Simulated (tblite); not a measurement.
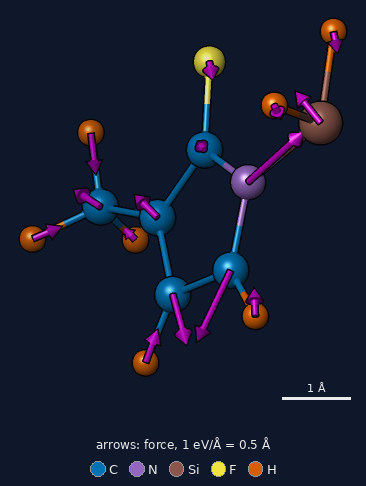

Starting geometry of C$_{5}$H$_{7}$FNSi (multiplicity 2) with the computed forces as purple arrows. A ball-and-stick model, seen from a free direction.

These are results of GFN2-xTB geometry optimisation, gas phase in tblite 0.8.0, not measurements. 

What follows when this structure is relaxed?

Answer. It isn't relaxed: the largest force vector, on the N atom, is 2.80 eV/Å. The final displacements have little in common with the starting forces (cosine between the two patterns 0.14). The atom that moves furthest after the best rigid fit is an H atom (1.11 Å). Largest moves by element: H 1.11 Å, Si 0.25 Å, C 0.14 Å, N 0.11 Å, F 0.11 Å. Near-neighbour distances that change, for instance: H–Si 1.499 → 1.451 Å, C–H 1.132 → 1.087 Å, N–Si 1.796 → 1.751 Å, C–H 1.108 → 1.072 Å. Bond angles that change, for instance: H–Si–H 104.4° → 119.1°, N–C–H 126.8° → 120.1°, C–C–H 124.7° → 130.2°. Among other motions, torsion angles change about N–Si by about 50°. After 87 geometry steps the energy has fallen by 0.371 eV.

Run time: the GFN2-xTB geometry optimisation behind this (15 atoms in its input) took 0.56 s of wall time on one thread of Arm Neoverse V1, with a peak memory of 0.17 GiB. The host was shared with other jobs, which can slow a run.
